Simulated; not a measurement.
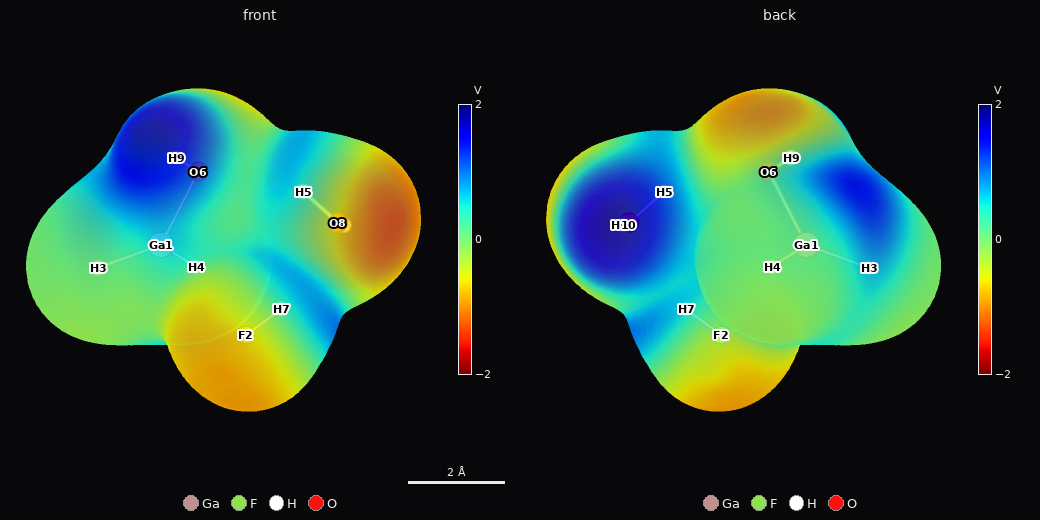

Figure. GaH3O···HF···H2O. The molecular electrostatic potential painted on the density surface at 0.001 e/bohr³, seen from the front and from behind; the colour scale runs from red (negative) to blue (positive).

Not at a stationary point (largest force 1.6 eV/Å).

The calculation used RKS PBE-D4/def2-SVP.

```yaml
atoms:
  - { symbol: Ga, position_ang: [-1.6016, 0.4638, -0.2263] }
  - { symbol: F, position_ang: [0.8017, 0.0129, -2.0964] }
  - { symbol: H, position_ang: [-2.6254, -0.1398, -1.2587] }
  - { symbol: H, position_ang: [-1.1101, 1.9229, 0.0511] }
  - { symbol: H, position_ang: [1.2916, -0.5523, 1.1151] }
  - { symbol: O, position_ang: [-0.9625, -0.7082, 1.0686] }
  - { symbol: H, position_ang: [1.4016, -0.0556, -1.3995] }
  - { symbol: O, position_ang: [2.0859, -0.1188, 0.7457] }
  - { symbol: H, position_ang: [-1.2853, -1.6126, 0.8988] }
  - { symbol: H, position_ang: [2.0041, 0.7879, 1.1017] }
```

**Which sites attract a positive test charge, and which a negative one?**

A positive charge is drawn to the negative regions and a negative charge to the positive ones. The most negative region (about −1.2 V) lies over O8, the most positive (about +1.7 V) over H9 and H10. O8 is a likely acceptor of a hydrogen bond.

Run time: the PBE-D4/def2-SVP relaxation behind this (10 atoms in its input) took 16 s of wall time on 2 threads of Intel Xeon Platinum 8488C (Sapphire Rapids), with a peak memory of 0.16 GiB. The command was `dft run input.yaml --threads 2 --pin off --max-ram 3072MiB --backend cpu --events-out ev --progress --plain --runs-dir out`. The host was shared, so the time is rough. The program was a development build.
